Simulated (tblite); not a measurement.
# Geometry relaxation of C₅H₁₃AlO (part 1 of 2)

- system: C₅H₁₃AlO, SMILES C=[C](C)[AlH2-][O+](C)C
- method: GFN2-xTB geometry optimisation, gas phase (tblite 0.8.0)

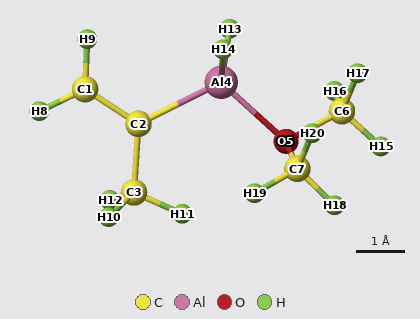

Fig. 1: The input geometry (ball-and-stick view, seen at a tilt; atoms are numbered from 1 in the order of the input). Sticks mark near contacts. Bond lengths as drawn: Al–C 1.98 Å, Al–H 1.59 to 1.60 Å, Al–O 1.86 Å, C–C 1.35 to 1.49 Å, C–H 1.09 to 1.12 Å and C–O 1.41 to 1.42 Å.

**Input file**
```
{"job": {"xc": "GFN2-xTB", "basis": "xTB", "kind": "relax"}, "charge": 0, "multiplicity": 1}
C      2.912200    -0.863900     0.336900
C      1.804500    -0.191100    -0.057800
C      1.945100     1.140700    -0.710600
Al     0.019300    -0.988700     0.261100
O     -1.321200     0.178300    -0.301200
C     -2.476800    -0.564100    -0.675900
C     -1.656400     1.067100     0.744900
H      3.898900    -0.438300     0.179400
H      2.832500    -1.833700     0.821900
H      2.425300     1.859900    -0.019800
H      0.938500     1.548700    -0.993000
H      2.540400     1.045700    -1.636400
H     -0.083000    -2.373700    -0.520700
H     -0.148300    -1.292500     1.827400
H     -3.276600     0.125800    -1.035300
H     -2.243300    -1.238500    -1.513800
H     -2.876400    -1.167200     0.173900
H     -2.423500     1.791600     0.409500
H     -0.772100     1.671500     1.052700
H     -2.044300     0.533100     1.653500
```

The first line tells a small driver script what to run in tblite; the rest is the geometry in Å.

Command:
```bash
OMP_NUM_THREADS=1 python <driver script> task.json out
```

**Log**
```
step      E/eV     max force
  0    -609.89270    2.523
  1    -610.07145    1.879
  2    -610.21295    0.942
  3    -610.27528    0.496
  4    -610.33131    0.464
  5    -610.35546    0.355
  6    -610.37530    0.355
  7    -610.39097    0.333
  8    -610.40608    0.356
  9    -610.41617    0.279
 10    -610.42450    0.221
 11    -610.43375    0.267
 12    -610.44395    0.292
 13    -610.45274    0.213
 14    -610.45945    0.167
 15    -610.46501    0.151
 16    -610.46913    0.157
 17    -610.47233    0.160
 18    -610.47531    0.153
 19    -610.47917    0.147
 20    -610.48543    0.220
 21    -610.49510    0.263
 22    -610.50571    0.284
 23    -610.51524    0.234
 24    -610.52426    0.206
 25    -610.52964    0.169
 26    -610.53431    0.223
 27    -610.54098    0.292
 28    -610.54802    0.264
 29    -610.55439    0.246
 30    -610.55934    0.262
 31    -610.56592    0.223
 32    -610.57793    0.235
 33    -610.58803    0.225
 34    -610.59603    0.178
 35    -610.60053    0.135
 36    -610.60442    0.144
 37    -610.60794    0.142
 38    -610.61113    0.158
 39    -610.61349    0.112
 40    -610.61534    0.145
 41    -610.61786    0.149
 42    -610.62147    0.135
 43    -610.62520    0.153
 44    -610.62864    0.153
 45    -610.63173    0.166
 46    -610.63454    0.122
 47    -610.63675    0.099
 48    -610.63814    0.079
 49    -610.63931    0.097
 50    -610.64074    0.132
 51    -610.64267    0.125
 52    -610.64529    0.123
 53    -610.64689    0.085
 54    -610.64808    0.088
 55    -610.64915    0.062
 56    -610.64974    0.038
 57    -610.65002    0.034
 58    -610.65023    0.034
 59    -610.65046    0.037
 60    -610.65072    0.034
 61    -610.65096    0.029
 62    -610.65116    0.027
 63    -610.65137    0.042
 64    -610.65164    0.039
 65    -610.65196    0.041
 66    -610.65229    0.039
 67    -610.65258    0.034
 68    -610.65283    0.038
 69    -610.65309    0.045
 70    -610.65337    0.047
 71    -610.65365    0.044
 72    -610.65398    0.042
 73    -610.65440    0.050
 74    -610.65494    0.057
 75    -610.65550    0.057
 76    -610.65593    0.042
 77    -610.65619    0.036
 78    -610.65639    0.041
 79    -610.65664    0.037
 80    -610.65692    0.040
 81    -610.65717    0.030
 82    -610.65739    0.035
 83    -610.65767    0.037
 84    -610.65815    0.075
 85    -610.65898    0.112
 86    -610.66022    0.131
 87    -610.66133    0.114
 88    -610.66290    0.088
 89    -610.66406    0.075
 90    -610.66540    0.110
 91    -610.66637    0.104
 92    -610.66802    0.086
 93    -610.66921    0.099
 94    -610.66864    0.216
 95    -610.67071    0.086
 96    -610.67136    0.056
 97    -610.67214    0.052
 98    -610.67278    0.064
 99    -610.67336    0.042
100    -610.67381    0.046
101    -610.67425    0.045
102    -610.67460    0.036
103    -610.67487    0.055
104    -610.67511    0.041
105    -610.67549    0.040
106    -610.67578    0.044
107    -610.67622    0.051
108    -610.67678    0.063
109    -610.67756    0.071
110    -610.67855    0.066
111    -610.67963    0.067
112    -610.68046    0.053
113    -610.68104    0.059
114    -610.68164    0.066
115    -610.68215    0.090
116    -610.68260    0.058
117    -610.68298    0.053
118    -610.68336    0.044
119    -610.68362    0.045
120    -610.68390    0.033
121    -610.68405    0.028
122    -610.68419    0.030
123    -610.68437    0.032
124    -610.68458    0.041
125    -610.68479    0.037
126    -610.68495    0.030
127    -610.68510    0.025
128    -610.68527    0.029
129    -610.68552    0.037
130    -610.68577    0.038
131    -610.68602    0.053
132    -610.68625    0.053
133    -610.68650    0.033
134    -610.68665    0.032
135    -610.68681    0.035
136    -610.68692    0.029
137    -610.68714    0.029
138    -610.68730    0.031
139    -610.68759    0.038
140    -610.68783    0.045
141    -610.68811    0.042
142    -610.68845    0.042
143    -610.68887    0.037
144    -610.68917    0.055
145    -610.68949    0.066
146    -610.68981    0.050
147    -610.69029    0.033
148    -610.69056    0.034
149    -610.69089    0.033
150    -610.69112    0.032
151    -610.69146    0.035
152    -610.69184    0.044
153    -610.69203    0.060
154    -610.69233    0.029
155    -610.69245    0.027
156    -610.69270    0.025
157    -610.69288    0.029
158    -610.69305    0.028
159    -610.69315    0.025
160    -610.69326    0.021
161    -610.69339    0.022
162    -610.69353    0.024
163    -610.69366    0.022
164    -610.69378    0.028
165    -610.69392    0.027
166    -610.69407    0.028
167    -610.69420    0.027
168    -610.69429    0.020
169    -610.69438    0.019
170    -610.69447    0.019
171    -610.69457    0.021
172    -610.69465    0.022
173    -610.69473    0.019
174    -610.69480    0.015
175    -610.69487    0.015
176    -610.69492    0.017
177    -610.69497    0.016
178    -610.69504    0.018
179    -610.69513    0.022
180    -610.69526    0.028
181    -610.69544    0.037
182    -610.69570    0.041
183    -610.69610    0.049
184    -610.69668    0.066
185    -610.69745    0.079
186    -610.69678    0.204
187    -610.69911    0.088
188    -610.69995    0.074
189    -610.70186    0.127
190    -610.70269    0.084
191    -610.70385    0.069
192    -610.70484    0.059
193    -610.70541    0.065
194    -610.70625    0.080
195    -610.70680    0.094
196    -610.70757    0.090
197    -610.70849    0.078
198    -610.70960    0.094
199    -610.71024    0.072
200    -610.71103    0.085
201    -610.71186    0.071
202    -610.71245    0.098
203    -610.71291    0.134
204    -610.71337    0.046
205    -610.71367    0.030
206    -610.71403    0.042
207    -610.71432    0.044
208    -610.71459    0.047
209    -610.71482    0.035
210    -610.71508    0.049
211    -610.71540    0.043
212    -610.71574    0.038
213    -610.71594    0.040
214    -610.71606    0.046
215    -610.71623    0.043
216    -610.71637    0.023
217    -610.71653    0.018
218    -610.71658    0.017
219    -610.71666    0.017
220    -610.71671    0.014
221    -610.71676    0.014
222    -610.71680    0.012
223    -610.71682    0.010
224    -610.71684    0.010
225    -610.71686    0.009
226    -610.71687    0.010
227    -610.71689    0.010
228    -610.71691    0.012
229    -610.71694    0.011
230    -610.71696    0.009
231    -610.71697    0.009
232    -610.71698    0.007
233    -610.71700    0.006
234    -610.71701    0.007
235    -610.71701    0.007
236    -610.71702    0.007
237    -610.71703    0.006
238    -610.71704    0.005
239    -610.71705    0.006
240    -610.71706    0.006
241    -610.71706    0.006
242    -610.71706    0.004
243    -610.71707    0.004
244    -610.71707    0.004
245    -610.71708    0.004
246    -610.71708    0.005
247    -610.71709    0.003
248    -610.71709    0.003
249    -610.71709    0.003
250    -610.71709    0.003
```

**Trajectory as extended XYZ (Å, eV, eV/Å), 11 of the 12 frames kept, from step=0 to step=250**
```
20
Properties=species:S:1:pos:R:3:forces:R:3 step=0 energy=-609.89270
C     2.9122   -0.8639    0.3369   -1.0590   0.6630  -0.3580
C     1.8045   -0.1911   -0.0578    0.4730  -0.7940   0.5750
C     1.9451    1.1407   -0.7106   -0.0070   0.9820  -0.5240
Al    0.0193   -0.9887    0.2611    1.7160  -1.7370   0.6360
O    -1.3212    0.1783   -0.3012   -0.9140  -0.1630   0.3310
C    -2.4768   -0.5641   -0.6759   -0.7510  -0.0320  -0.3440
C    -1.6564    1.0671    0.7449   -0.1220   0.8560   0.8210
H     3.8989   -0.4383    0.1794    0.0290  -0.2580   0.1010
H     2.8325   -1.8337    0.8219    0.0390   0.3560  -0.1810
H     2.4253    1.8599   -0.0198   -0.1040  -0.2020  -0.4740
H     0.9385    1.5487   -0.9930    0.7360  -0.2010   0.1450
H     2.5404    1.0457   -1.6364   -0.1410   0.2740   0.4000
H    -0.0830   -2.3737   -0.5207   -0.5350   0.3320  -0.1360
H    -0.1483   -1.2925    1.8274   -0.5420   0.3240  -0.2090
H    -3.2766    0.1258   -1.0353    0.4190  -0.2350   0.2940
H    -2.2433   -1.2385   -1.5138    0.2430   0.1530   0.3720
H    -2.8764   -1.1672    0.1739    0.3160   0.3340  -0.4680
H    -2.4235    1.7916    0.4095    0.1520  -0.3030  -0.0160
H    -0.7721    1.6715    1.0527   -0.2900  -0.6460  -0.2830
H    -2.0443    0.5331    1.6535    0.3440   0.2950  -0.6840
20
Properties=species:S:1:pos:R:3:forces:R:3 step=22 energy=-610.50571
C     2.8357   -0.7647    0.3107   -0.0370  -0.0090  -0.0280
C     1.7502   -0.0740   -0.0508   -0.1540  -0.0650   0.0290
C     1.9871    1.2411   -0.7493   -0.0110   0.1620  -0.0730
Al    0.1370   -1.1742    0.3671   -0.2200  -0.0900   0.1550
O    -1.3796   -0.0746   -0.0519    0.1200  -0.1480   0.0870
C    -2.5335   -0.6323   -0.6462   -0.0200   0.0930  -0.0190
C    -1.6020    1.0319    0.7959   -0.0120   0.0290  -0.0310
H     3.8398   -0.4031    0.1212    0.0960  -0.1710   0.0890
H     2.7278   -1.7198    0.8073    0.1040   0.0110   0.0370
H     2.4806    1.9306   -0.0688    0.0330   0.1470   0.0430
H     1.0628    1.6978   -1.0960   -0.0980   0.0220   0.0000
H     2.6356    1.1043   -1.6113    0.0710  -0.0030  -0.0730
H    -0.2530   -2.3430   -0.5960    0.0900  -0.0660  -0.0700
H    -0.3169   -1.4377    1.8713    0.1960   0.0260  -0.0770
H    -3.1500    0.1647   -1.0640   -0.0900   0.0270  -0.0910
H    -2.1782   -1.2866   -1.4420   -0.0570   0.0000   0.0690
H    -3.1205   -1.2189    0.0659    0.0450   0.0780   0.0300
H    -2.2168    1.7738    0.2817    0.0110   0.1070  -0.0250
H    -0.6188    1.4536    1.0220   -0.0910  -0.1050   0.0130
H    -2.0925    0.7419    1.7301    0.0240  -0.0460  -0.0670
20
Properties=species:S:1:pos:R:3:forces:R:3 step=45 energy=-610.63173
C     2.7151   -0.7220    0.3135   -0.0020   0.0010   0.0240
C     1.6866    0.0342   -0.0902   -0.0400   0.0010   0.0420
C     1.9664    1.3502   -0.7838    0.0040  -0.0260   0.0060
Al    0.1867   -1.2193    0.3553    0.1070   0.0530  -0.1150
O    -1.4200   -0.2703    0.0713    0.0090   0.0170   0.0870
C    -2.6021   -0.6305   -0.6051    0.0310   0.0080  -0.0210
C    -1.5337    0.9333    0.7952    0.0380   0.0420   0.0320
H     3.7672   -0.4921    0.1905    0.0000   0.0480  -0.0070
H     2.5017   -1.6494    0.8378    0.0280  -0.0250  -0.0330
H     2.3989    2.0614   -0.0781   -0.0530   0.0060   0.0250
H     1.0517    1.7815   -1.1926    0.0560   0.0080  -0.0050
H     2.6843    1.2246   -1.5942   -0.0150  -0.0350  -0.0230
H    -0.1437   -2.3459   -0.6819   -0.0350  -0.0720   0.0000
H     0.0372   -1.5756    1.8759   -0.0310   0.0050   0.0210
H    -2.9367    0.2055   -1.2248   -0.0970  -0.0350  -0.0460
H    -2.3514   -1.4801   -1.2357    0.0060  -0.0600   0.0060
H    -3.3873   -0.9168    0.1016    0.0080   0.0650  -0.0370
H    -1.8039    1.7556    0.1242   -0.0340  -0.0060   0.0540
H    -0.5478    1.1267    1.2221   -0.0130  -0.0400   0.0470
H    -2.2742    0.8398    1.5961    0.0320   0.0460  -0.0560
```

Run time: the GFN2-xTB geometry optimisation behind this (20 atoms in its input) took 3.6 s of wall time on one thread of Intel Xeon Platinum 8259CL. The host was shared with other jobs.
